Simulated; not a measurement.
**Mg31CoO32: geometry relaxation (part 1 of 2)**

The run: geometry relaxation of Mg31CoO32 (defect cell, 64 atoms in the cell). Method and program: DFT, PBEsol, PAW, plane waves.

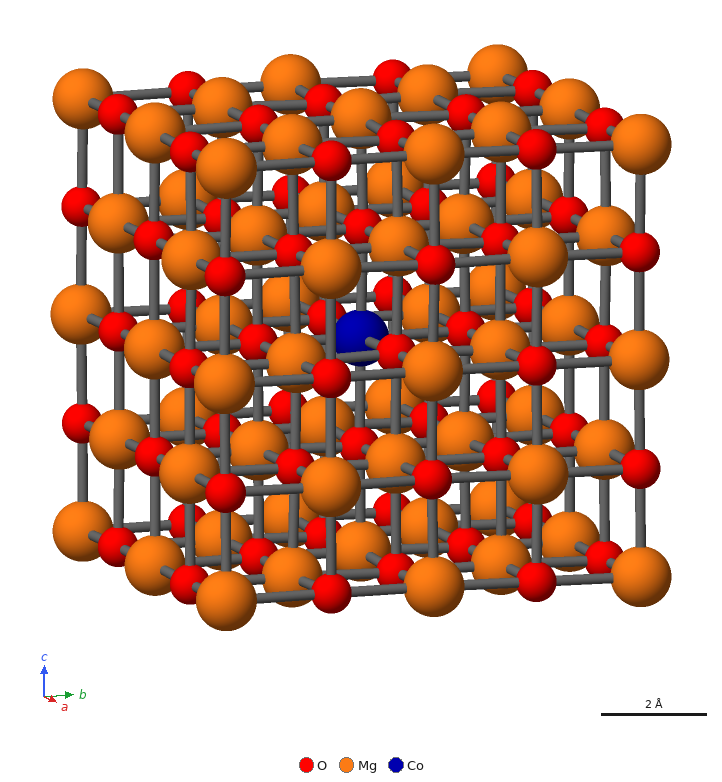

**Figure 1.** The structure as given in the input (ball-and-stick view of the cell of the calculation, seen slightly off an axis).

Results in brief:

- outcome: converged
- electrons treated: 519
- free energy: −82404.2197 eV
- Fermi energy: 10.399 eV
- net moment of the cell: 3.00 μB
- largest force (length of the vector) at the end: 0.023 eV/Å
- hardware: 8 threads of Intel Xeon, 16 GiB of memory available, shared host
- wall time: 53 s (CPU time 6.1 min)
- peak memory: 2.4 GiB

Remarks:

The k-point mesh is coarse for a cell of this size, so the results may not be converged.

Input file:
```yaml
crystal:
  lattice:
    - [8.428808, 0.000000, 0.000000]
    - [0.000000, 8.428808, 0.000000]
    - [0.000000, 0.000000, 8.428808]
  atoms:
    - { symbol: O, position: [0.253235, 0.998462, 0.003091] }
    - { symbol: O, position: [0.250163, 0.001377, 0.500708] }
    - { symbol: O, position: [0.248962, 0.496142, 0.998242] }
    - { symbol: O, position: [0.252313, 0.501928, 0.501977] }
    - { symbol: O, position: [0.752175, 0.999887, 0.996078] }
    - { symbol: O, position: [0.747591, 0.000176, 0.495824] }
    - { symbol: O, position: [0.748911, 0.498151, 0.995349] }
    - { symbol: O, position: [0.747914, 0.498525, 0.502135] }
    - { symbol: O, position: [0.997048, 0.255629, 0.000682] }
    - { symbol: O, position: [0.000075, 0.253350, 0.499460] }
    - { symbol: O, position: [0.998882, 0.749157, 0.000210] }
    - { symbol: O, position: [0.998662, 0.749439, 0.500763] }
    - { symbol: O, position: [0.500138, 0.252635, 0.003946] }
    - { symbol: O, position: [0.500937, 0.249887, 0.499702] }
    - { symbol: O, position: [0.502928, 0.752036, 0.000724] }
    - { symbol: O, position: [0.498429, 0.751983, 0.500924] }
    - { symbol: O, position: [0.001521, 0.999004, 0.248317] }
    - { symbol: O, position: [0.001910, 0.997530, 0.749618] }
    - { symbol: O, position: [0.999667, 0.496659, 0.251669] }
    - { symbol: O, position: [0.000515, 0.504315, 0.747836] }
    - { symbol: O, position: [0.496425, 0.003617, 0.250907] }
    - { symbol: O, position: [0.497405, 0.000449, 0.751887] }
    - { symbol: O, position: [0.500596, 0.495446, 0.247521] }
    - { symbol: O, position: [0.502372, 0.503224, 0.751986] }
    - { symbol: O, position: [0.253086, 0.250548, 0.251671] }
    - { symbol: O, position: [0.249116, 0.252200, 0.748708] }
    - { symbol: O, position: [0.250025, 0.749987, 0.250249] }
    - { symbol: O, position: [0.249848, 0.749181, 0.746598] }
    - { symbol: O, position: [0.748254, 0.254470, 0.250654] }
    - { symbol: O, position: [0.750384, 0.250989, 0.747256] }
    - { symbol: O, position: [0.749238, 0.751855, 0.249488] }
    - { symbol: O, position: [0.748604, 0.749835, 0.745331] }
    - { symbol: Mg, position: [0.006936, 0.999076, 0.999278] }
    - { symbol: Mg, position: [0.998543, 0.997000, 0.500043] }
    - { symbol: Mg, position: [0.999617, 0.502258, 0.002916] }
    - { symbol: Mg, position: [0.998512, 0.498770, 0.501747] }
    - { symbol: Mg, position: [0.503065, 0.001204, 0.999978] }
    - { symbol: Mg, position: [0.498382, 0.001019, 0.499705] }
    - { symbol: Mg, position: [0.496477, 0.499765, 0.004269] }
    - { symbol: Mg, position: [0.252053, 0.249561, 0.004640] }
    - { symbol: Mg, position: [0.247250, 0.253440, 0.501174] }
    - { symbol: Mg, position: [0.246924, 0.747278, 0.005542] }
    - { symbol: Mg, position: [0.250118, 0.752472, 0.499767] }
    - { symbol: Mg, position: [0.752761, 0.245514, 0.999753] }
    - { symbol: Mg, position: [0.751062, 0.255813, 0.494790] }
    - { symbol: Mg, position: [0.746878, 0.751817, 0.999538] }
    - { symbol: Mg, position: [0.748393, 0.748760, 0.496992] }
    - { symbol: Mg, position: [0.254405, 0.001587, 0.251875] }
    - { symbol: Mg, position: [0.251659, 0.999293, 0.751500] }
    - { symbol: Mg, position: [0.250482, 0.499749, 0.254185] }
    - { symbol: Mg, position: [0.250754, 0.496653, 0.750518] }
    - { symbol: Mg, position: [0.751260, 0.998710, 0.252800] }
    - { symbol: Mg, position: [0.749463, 0.004583, 0.746451] }
    - { symbol: Mg, position: [0.750049, 0.495651, 0.248394] }
    - { symbol: Mg, position: [0.751720, 0.502389, 0.751108] }
    - { symbol: Mg, position: [0.009122, 0.249916, 0.249515] }
    - { symbol: Mg, position: [0.001337, 0.253241, 0.752531] }
    - { symbol: Mg, position: [0.999196, 0.753073, 0.249270] }
    - { symbol: Mg, position: [0.002119, 0.751414, 0.752064] }
    - { symbol: Mg, position: [0.495583, 0.252642, 0.251362] }
    - { symbol: Mg, position: [0.502092, 0.246911, 0.749956] }
    - { symbol: Mg, position: [0.503690, 0.745667, 0.246458] }
    - { symbol: Mg, position: [0.498043, 0.747198, 0.748511] }
    - { symbol: Co, position: [0.499905, 0.498139, 0.497826], spin: 1 }
  symmetry: { detect: false }
kpoints:
  mp_grid: { grid: [1, 1, 1], shift: [0.25, 0.25, 0.25] }
hamiltonian:
  xc: pbesol
magnetization:
  spin_polarized: true
scf:
  occupations: { method: fermi_dirac, width: 0.01 }
relax:
  f_tol: 0.03
  max_steps: 80
  escape_saddle: false
  adjacent_minimum: "off"
output:
  forces: true
  eigenvalues: true
  populations: true
  write_density: true
  write_potential: true
  elf: true
  volumetric_format: npy
```

Launched with:
```bash
dft run in.yaml --threads 8 --pin off --max-ram 15200MiB --runs-dir r --events-out ev --progress --plain
```

The program's output:
```
Pseudopotentials: kind: paw
Functional definition: PBEsol
  exchange = pbesol_x
  correlation = pbesol_c
Crystal: 64 atoms, lattice volume = 598.823 Å³
Basis set: ecut = 420 eV, 11753 PW (Γ), exchange–correlation on 120×120×120 points (8 copies of the dense FFT grid, shifted against one another)
Bands: 324, of which v1, the nominal top of the filled ones, is band 260 counted from 1 (259 counted from 0)
Symmetry: 1 space group operations
k-points: 1
Non-local potential: O, projectors of the file, l = 0: 2, l = 1: 2, l = 2: 1
Non-local potential: Mg, projectors of the file, l = 0: 3, l = 1: 2, l = 2: 1
Non-local potential: Co, projectors of the file, l = 0: 3, l = 1: 2, l = 2: 3, l = 3: 1
PAW form: soft (Blöchl's): semilocal exchange-correlation on the pseudo side does not see the compensation charge
PAW frozen core: O, regenerated for the run's functional, and the local potential with it (the file was generated under x = pbe(κ = 0.804, μ = 0.2195149727645171), c = pbe(β = 0.06672455060314922))
PAW frozen core: Mg, regenerated for the run's functional, and the local potential with it (the file was generated under x = pbe(κ = 0.804, μ = 0.2195149727645171), c = pbe(β = 0.06672455060314922))
PAW frozen core: Co, regenerated for the run's functional, and the local potential with it (the file was generated under x = pbe(κ = 0.804, μ = 0.2195149727645171), c = pbe(β = 0.06672455060314922))
PAW one-centre angular grid: O, 110 points (default); XC on 64 Gauss nodes
PAW one-centre angular grid: Mg, 110 points (default); XC on 64 Gauss nodes
PAW one-centre angular grid: Co, 590 points (default); XC on 64 Gauss nodes
Initial density: superposition of atomic densities (chi_scale 0.1, normalization cell, long waves kept (reshape's long-wave potential 0.06 eV rms))
Starting moments: Σ|m| = 1 μB on 1 of 64 sites
Initial wavefunctions: pseudopotential atomic-orbital guess
Functional: x = pbesol(κ = 0.804, μ = 0.12345679012345678), c = pbesol(β = 0.046)
SCF iter   1: F=—  HF=-82403.780583 eV  |F-HF|=—  |Δ(HF+E_count)|=         —  Δρ=4.37e-2 (↑4.37e-2 ↓4.33e-2)  dr2=2.48e1  dr2_m=1.52e-1  M=1.023 μB ∫|m|=1.077 μB  β_m=0.30  ethr=3.10e-3  ⟨swp⟩=6.0  Hψ=2392  notcnv=0  defer=11
Mixer restart at iter 1: flushing history
preconditioner: auto → Resta (q_TF=auto, 2.664 Å⁻¹)  ε∞=3.6  [insulator: Δε(μ)=0.022 eV  Ē_g=15.224 eV  σ=0.010 eV  W_gap=0.50  n_scr=178 (ndim 8)  ℏωp=24.6 eV  f_vac=0.000  D(μ)=38.59/eV (n_scr^D=388)  ε∞_Penn≈3.6]
spin=Collinear: Resta preconditioning applied to the charge; magnetization (m = ρ↑ − ρ↓) channel mixes plain (no charge-response kernel on spin).
SCF iter   2: F=—  HF=-82403.000035 eV  |F-HF|=—  |Δ(HF+E_count)|=   7.81e-1  Δρ=2.65e-2 (↑2.52e-2 ↓2.65e-2)  dr2=8.23e0  dr2_m=5.69e-2  M=1.047 μB ∫|m|=1.086 μB  β_m=0.44  ethr=3.10e-3  ⟨swp⟩=2.5  Hψ=1278  notcnv=0  defer=118
preconditioner: auto → Kerker (q_TF=auto, 2.664 Å⁻¹)  [metal: Δε(μ)=0.013 eV  Ē_g=15.305 eV  σ=0.010 eV  W_gap=0.30  n_scr=178 (ndim 8)  ℏωp=24.6 eV  f_vac=0.000  D(μ)=47.67/eV (n_scr^D=514)]
spin=Collinear: Kerker preconditioning applied to the charge; magnetization (m = ρ↑ − ρ↓) channel mixes plain (no charge-response kernel on spin).
SCF iter   3: F=—  HF=-82403.039735 eV  |F-HF|=—  |Δ(HF+E_count)|=   3.97e-2  Δρ=1.24e-2 (↑1.20e-2 ↓1.24e-2)  dr2=2.27e0  dr2_m=1.06e-2  M=1.005 μB ∫|m|=1.066 μB  β_m=0.53  ethr=1.59e-3  ⟨swp⟩=3.0  Hψ=1123  notcnv=0  defer=118
SCF iter   4: F=—  HF=-82403.376327 eV  |F-HF|=—  |Δ(HF+E_count)|=   3.37e-1  Δρ=3.75e-3 (↑3.75e-3 ↓3.45e-3)  dr2=2.19e-1  dr2_m=5.99e-4  M=1.000 μB ∫|m|=1.073 μB  β_m=0.67  ethr=4.38e-4  ⟨swp⟩=2.5  Hψ=1179  notcnv=0  defer=118
SCF iter   5: F=—  HF=-82404.319661 eV  |F-HF|=—  |Δ(HF+E_count)|=         —  Δρ=3.46e-2 (↑3.30e-2 ↓3.46e-2)  dr2=3.67e-1  dr2_m=5.83e0  M=3.000 μB ∫|m|=3.033 μB  β_m=1.00  ethr=4.21e-5  ⟨swp⟩=2.0  Hψ=1276  notcnv=0  defer=118
Mixer restart at iter 5: flushing history
SCF iter   6: F=—  HF=-82403.793596 eV  |F-HF|=—  |Δ(HF+E_count)|=   5.26e-1  Δρ=5.16e-3 (↑2.04e-3 ↓5.16e-3)  dr2=1.64e-1  dr2_m=5.75e-2  M=3.000 μB ∫|m|=3.093 μB  β_m=0.67  ethr=9.63e-6  ⟨swp⟩=4.0  Hψ=1424  notcnv=0  defer=118
SCF iter   7: F=—  HF=-82403.793808 eV  |F-HF|=—  |Δ(HF+E_count)|=   2.12e-4  Δρ=2.40e-3 (↑2.40e-3 ↓1.18e-3)  dr2=4.52e-2  dr2_m=1.09e-2  M=3.000 μB ∫|m|=3.095 μB  β_m=0.78  ethr=9.63e-6  ⟨swp⟩=3.0  Hψ=1281  notcnv=0  defer=118
SCF iter   8: F=—  HF=-82403.786253 eV  |F-HF|=—  |Δ(HF+E_count)|=   7.55e-3  Δρ=1.37e-3 (↑9.76e-4 ↓1.37e-3)  dr2=4.41e-2  dr2_m=2.85e-4  M=3.000 μB ∫|m|=3.100 μB  β_m=0.69  ethr=8.70e-6  ⟨swp⟩=2.5  Hψ=1181  notcnv=0  defer=118
SCF iter   9: F=—  HF=-82403.774444 eV  |F-HF|=—  |Δ(HF+E_count)|=   1.18e-2  Δρ=6.94e-4 (↑3.12e-4 ↓6.94e-4)  dr2=8.91e-3  dr2_m=4.28e-4  M=3.000 μB ∫|m|=3.099 μB  β_m=0.84  ethr=8.50e-6  ⟨swp⟩=2.5  Hψ=1181  notcnv=0  defer=118
SCF iter  10: F=—  HF=-82403.768984 eV  |F-HF|=—  |Δ(HF+E_count)|=   5.46e-3  Δρ=3.27e-4 (↑3.27e-4 ↓3.10e-4)  dr2=3.66e-3  dr2_m=1.87e-5  M=3.000 μB ∫|m|=3.100 μB  β_m=0.78  ethr=1.72e-6  ⟨swp⟩=2.0  Hψ=1276  notcnv=0  defer=118
SCF iter  11: F=—  HF=-82403.768081 eV  |F-HF|=—  |Δ(HF+E_count)|=   9.03e-4  Δρ=1.38e-4 (↑8.92e-5 ↓1.38e-4)  dr2=1.10e-3  dr2_m=1.53e-5  M=3.000 μB ∫|m|=3.101 μB  β_m=0.89  ethr=7.05e-7  ⟨swp⟩=2.0  Hψ=1170  notcnv=0  defer=118
SCF iter  12: F=—  HF=-82403.767920 eV  |F-HF|=—  |Δ(HF+E_count)|=   1.61e-4  Δρ=1.01e-4 (↑1.01e-4 ↓9.41e-5)  dr2=5.58e-4  dr2_m=1.10e-6  M=3.000 μB ∫|m|=3.102 μB  β_m=0.94  ethr=2.13e-7  ⟨swp⟩=2.0  Hψ=1170  notcnv=0  defer=118
SCF iter  13: F=—  HF=-82403.767787 eV  |F-HF|=—  |Δ(HF+E_count)|=   1.33e-4  Δρ=6.73e-5 (↑5.85e-5 ↓6.73e-5)  dr2=1.47e-4  dr2_m=9.77e-7  M=3.000 μB ∫|m|=3.102 μB  β_m=0.84  ethr=1.07e-7  ⟨swp⟩=2.0  Hψ=1170  notcnv=0  defer=118
SCF iter  14: F=—  HF=-82403.767760 eV  |F-HF|=—  |Δ(HF+E_count)|=   2.69e-5  Δρ=3.99e-5 (↑3.23e-5 ↓3.99e-5)  dr2=6.73e-5  dr2_m=2.36e-7  M=3.000 μB ∫|m|=3.102 μB  β_m=0.92  ethr=2.83e-8  ⟨swp⟩=2.0  Hψ=873  notcnv=0  defer=118
SCF iter  15: F=-82403.767729 eV  HF=-82403.767746 eV  |F-HF|=1.68e-5  |Δ(HF+E_count)|=   1.39e-5  Δρ=1.80e-5 (↑1.80e-5 ↓1.38e-5)  dr2=1.84e-5  dr2_m=3.57e-7  M=3.000 μB ∫|m|=3.101 μB  ethr=4.34e-9  ⟨swp⟩=15.0  Hψ=6002  notcnv=0
SCF 1 converged in 15 iterations: F = -82403.767729 eV  dr2 = 1.84e-5
  greatest PAW one-centre occupation: 1.004 electrons in one spin orbital (limit 2), on the Co atom at site 63 (counted from 0), in its partial waves of l = 1
relax step   1: F+E_penalty+E_count = -82403.76772900 eV  Δ(F+E_penalty+E_count) = +0.000e0 eV  max|allowed force component| = 8.130e-1 eV/Å  Δτ_max = 0.0000 Å  (15 SCF iters, dr2 threshold 2.25e-5 eV, accepted)
Initial density: handed on by an earlier stage of this run
Starting moments: Σ|m| = 1 μB on 1 of 64 sites; this step starts from the density that it was given
Initial wavefunctions: those handed on with the density
iter 1 solved again at ethr=8.56e-6 eV; its pass at ethr=3.10e-3 eV (dr2=4.44e-2 eV) is discarded
SCF iter   1: F=—  HF=-82404.063407 eV  |F-HF|=—  |Δ(HF+E_count)|=         —  Δρ=2.43e-3 (↑2.29e-3 ↓2.43e-3)  dr2=4.43e-2  dr2_m=7.75e-3  M=3.000 μB ∫|m|=3.102 μB  β_m=0.65  ethr=8.56e-6  ⟨swp⟩=2.0  Hψ=2118  notcnv=0  defer=118
preconditioner: auto → Resta (q_TF=auto, 2.664 Å⁻¹)  ε∞=3.5  [insulator: Δε(μ)=0.377 eV  Ē_g=15.446 eV  σ=0.010 eV  W_gap=1.00  n_scr=178 (ndim 8)  ℏωp=24.6 eV  f_vac=0.000  D(μ)=0.00/eV (n_scr^D=0)  ε∞_Penn≈3.5]
spin=Collinear: Resta preconditioning applied to the charge; magnetization (m = ρ↑ − ρ↓) channel mixes plain (no charge-response kernel on spin).
SCF iter   2: F=—  HF=-82404.058336 eV  |F-HF|=—  |Δ(HF+E_count)|=   5.07e-3  Δρ=9.57e-4 (↑9.08e-4 ↓9.57e-4)  dr2=7.72e-3  dr2_m=1.01e-3  M=3.000 μB ∫|m|=3.102 μB  β_m=0.65  ethr=8.54e-6  ⟨swp⟩=3.5  Hψ=1176  notcnv=0  defer=118
relax step   2: F+E_penalty+E_count = -82404.05822053 eV  Δ(F+E_penalty+E_count) = -2.905e-1 eV  max|allowed force component| = 4.166e-1 eV/Å  Δτ_max = 0.0464 Å  (6 SCF iters, dr2 threshold 4.13e-5 eV, accepted)
preconditioner: auto → Resta (q_TF=auto, 2.664 Å⁻¹)  ε∞=3.5  [insulator: Δε(μ)=0.383 eV  Ē_g=15.450 eV  σ=0.010 eV  W_gap=1.00  n_scr=178 (ndim 8)  ℏωp=24.6 eV  f_vac=0.000  D(μ)=0.00/eV (n_scr^D=0)  ε∞_Penn≈3.5]
spin=Collinear: Resta preconditioning applied to the charge; magnetization (m = ρ↑ − ρ↓) channel mixes plain (no charge-response kernel on spin).
SCF iter   2: F=—  HF=-82404.222565 eV  |F-HF|=—  |Δ(HF+E_count)|=   1.55e-2  Δρ=1.34e-3 (↑1.17e-3 ↓1.34e-3)  dr2=1.70e-2  dr2_m=3.57e-3  M=3.000 μB ∫|m|=3.103 μB  β_m=0.65  ethr=1.73e-5  ⟨swp⟩=3.5  Hψ=1244  notcnv=0  defer=118
SCF iter   3: F=—  HF=-82404.219626 eV  |F-HF|=—  |Δ(HF+E_count)|=   2.94e-3  Δρ=3.93e-4 (↑3.24e-4 ↓3.93e-4)  dr2=1.82e-3  dr2_m=9.83e-5  M=3.000 μB ∫|m|=3.103 μB  β_m=0.60  ethr=3.28e-6  ⟨swp⟩=2.5  Hψ=1179  notcnv=0  defer=118
SCF iter   4: F=—  HF=-82404.219302 eV  |F-HF|=—  |Δ(HF+E_count)|=   3.24e-4  Δρ=2.45e-4 (↑1.02e-4 ↓2.45e-4)  dr2=1.91e-4  dr2_m=8.07e-5  M=3.000 μB ∫|m|=3.103 μB  β_m=0.80  ethr=3.51e-7  ⟨swp⟩=2.0  Hψ=1170  notcnv=0  defer=118
SCF iter   5: F=—  HF=-82404.219500 eV  |F-HF|=—  |Δ(HF+E_count)|=   1.98e-4  Δρ=1.83e-4 (↑8.03e-5 ↓1.83e-4)  dr2=9.92e-5  dr2_m=4.10e-5  M=3.000 μB ∫|m|=3.103 μB  β_m=0.90  ethr=3.68e-8  ⟨swp⟩=2.0  Hψ=1170  notcnv=0  defer=118
SCF iter   6: F=—  HF=-82404.219557 eV  |F-HF|=—  |Δ(HF+E_count)|=   5.61e-5  Δρ=1.40e-4 (↑5.65e-5 ↓1.40e-4)  dr2=5.18e-5  dr2_m=2.48e-5  M=3.000 μB ∫|m|=3.103 μB  β_m=0.95  ethr=1.91e-8  ⟨swp⟩=2.0  Hψ=1170  notcnv=0  defer=118
SCF iter   7: F=—  HF=-82404.219651 eV  |F-HF|=—  |Δ(HF+E_count)|=         —  Δρ=6.66e-5 (↑4.26e-5 ↓6.66e-5)  dr2=3.21e-5  dr2_m=3.38e-6  M=3.000 μB ∫|m|=3.103 μB  β_m=0.95  ethr=9.98e-9  ⟨swp⟩=3.0  Hψ=1402  notcnv=0  defer=118
Mixer restart at iter 7: flushing history
SCF iter   8: F=—  HF=-82404.219660 eV  |F-HF|=—  |Δ(HF+E_count)|=   8.60e-6  Δρ=6.65e-5 (↑6.45e-5 ↓6.65e-5)  dr2=4.75e-5  dr2_m=2.40e-6  M=3.000 μB ∫|m|=3.103 μB  β_m=0.77  ethr=6.18e-9  ⟨swp⟩=2.5  Hψ=1172  notcnv=0  defer=118
SCF iter   9: F=—  HF=-82404.219646 eV  |F-HF|=—  |Δ(HF+E_count)|=   1.33e-5  Δρ=3.54e-5 (↑5.42e-6 ↓3.54e-5)  dr2=2.00e-6  dr2_m=1.68e-6  M=3.000 μB ∫|m|=3.103 μB  β_m=0.89  ethr=6.18e-9  ⟨swp⟩=2.0  Hψ=1170  notcnv=0  defer=118
SCF iter  10: F=-82404.219649 eV  HF=-82404.219650 eV  |F-HF|=1.08e-6  |Δ(HF+E_count)|=   4.13e-6  Δρ=5.25e-5 (↑9.36e-6 ↓5.25e-5)  dr2=4.83e-6  dr2_m=3.62e-6  M=3.000 μB ∫|m|=3.103 μB  ethr=3.85e-10  ⟨swp⟩=12.0  Hψ=5024  notcnv=0
SCF 3 converged in 10 iterations: F = -82404.219649 eV  dr2 = 4.83e-6
relax step   3: F+E_penalty+E_count = -82404.21964931 eV  Δ(F+E_penalty+E_count) = -1.614e-1 eV  max|allowed force component| = 1.745e-2 eV/Å  Δτ_max = 0.0440 Å  (10 SCF iters, dr2 threshold 1.08e-5 eV, accepted)
iter 1 solved again at ethr=3.86e-10 eV; its pass at ethr=3.10e-3 eV (dr2=2.01e-6 eV) is discarded
SCF iter   1: F=—  HF=-82404.219650 eV  |F-HF|=—  |Δ(HF+E_count)|=         —  Δρ=2.84e-5 (↑9.18e-6 ↓2.84e-5)  dr2=2.00e-6  dr2_m=1.01e-6  M=3.000 μB ∫|m|=3.103 μB  β_m=0.65  ethr=3.86e-10  ⟨swp⟩=1.0  Hψ=1508  notcnv=0
preconditioner: auto → Resta (q_TF=auto, 2.664 Å⁻¹)  ε∞=3.5  [insulator: Δε(μ)=0.389 eV  Ē_g=15.450 eV  σ=0.010 eV  W_gap=1.00  n_scr=178 (ndim 8)  ℏωp=24.6 eV  f_vac=0.000  D(μ)=0.00/eV (n_scr^D=0)  ε∞_Penn≈3.5]
spin=Collinear: Resta preconditioning applied to the charge; magnetization (m = ρ↑ − ρ↓) channel mixes plain (no charge-response kernel on spin).
SCF iter   2: F=—  HF=-82404.219650 eV  |F-HF|=—  |Δ(HF+E_count)|=   6.54e-7  Δρ=2.44e-5 (↑5.26e-6 ↓2.44e-5)  dr2=1.05e-6  dr2_m=7.93e-7  M=3.000 μB ∫|m|=3.103 μB  β_m=0.65  ethr=3.86e-10  ⟨swp⟩=2.0  Hψ=1167  notcnv=0
SCF iter   3: F=—  HF=-82404.219651 eV  |F-HF|=—  |Δ(HF+E_count)|=   6.65e-7  Δρ=2.16e-5 (↑3.05e-6 ↓2.16e-5)  dr2=7.12e-7  dr2_m=6.25e-7  M=3.000 μB ∫|m|=3.103 μB  β_m=0.82  ethr=2.03e-10  ⟨swp⟩=2.0  Hψ=1167  notcnv=0
SCF iter   4: F=—  HF=-82404.219654 eV  |F-HF|=—  |Δ(HF+E_count)|=   2.94e-6  Δρ=8.40e-6 (↑8.40e-6 ↓8.02e-6)  dr2=8.57e-7  dr2_m=1.67e-8  M=3.000 μB ∫|m|=3.103 μB  β_m=0.67  ethr=1.37e-10  ⟨swp⟩=3.0  Hψ=1654  notcnv=0
SCF iter   5: F=—  HF=-82404.219654 eV  |F-HF|=—  |Δ(HF+E_count)|=   2.43e-7  Δρ=8.26e-7 (↑8.26e-7 ↓7.40e-7)  dr2=7.59e-9  dr2_m=2.37e-10  M=3.000 μB ∫|m|=3.103 μB  β_m=0.67  ethr=1.37e-10  ⟨swp⟩=2.0  Hψ=1167  notcnv=0
SCF iter   6: F=-82404.219654 eV  HF=-82404.219654 eV  |F-HF|=2.62e-10  |Δ(HF+E_count)|=   1.40e-9  Δρ=5.42e-7 (↑2.04e-7 ↓5.42e-7)  dr2=1.05e-9  dr2_m=3.61e-10  M=3.000 μB ∫|m|=3.103 μB  ethr=1.46e-12  ⟨swp⟩=5.5  Hψ=3491  notcnv=0
SCF 4 converged in 6 iterations: F = -82404.219654 eV  dr2 = 1.05e-9
relax step   4: F+E_penalty+E_count = -82404.21965352 eV  Δ(F+E_penalty+E_count) = -4.213e-6 eV  max|allowed force component| = 1.728e-2 eV/Å  Δτ_max = 0.0000 Å  (6 SCF iters, accepted)
```

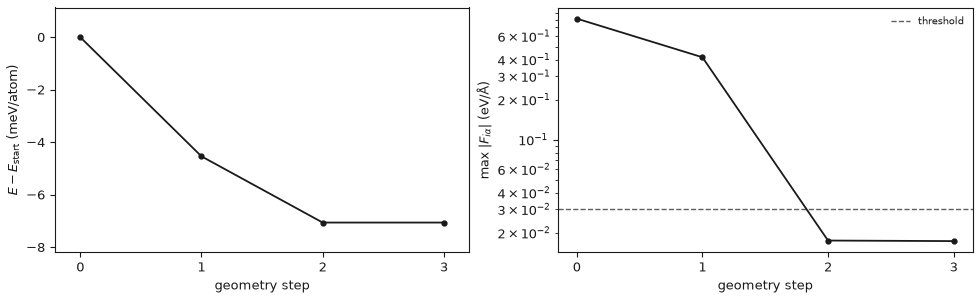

**Figure 2.** Progress of the relaxation, step by step (the first geometry is step 0 here and step 1 in the log).
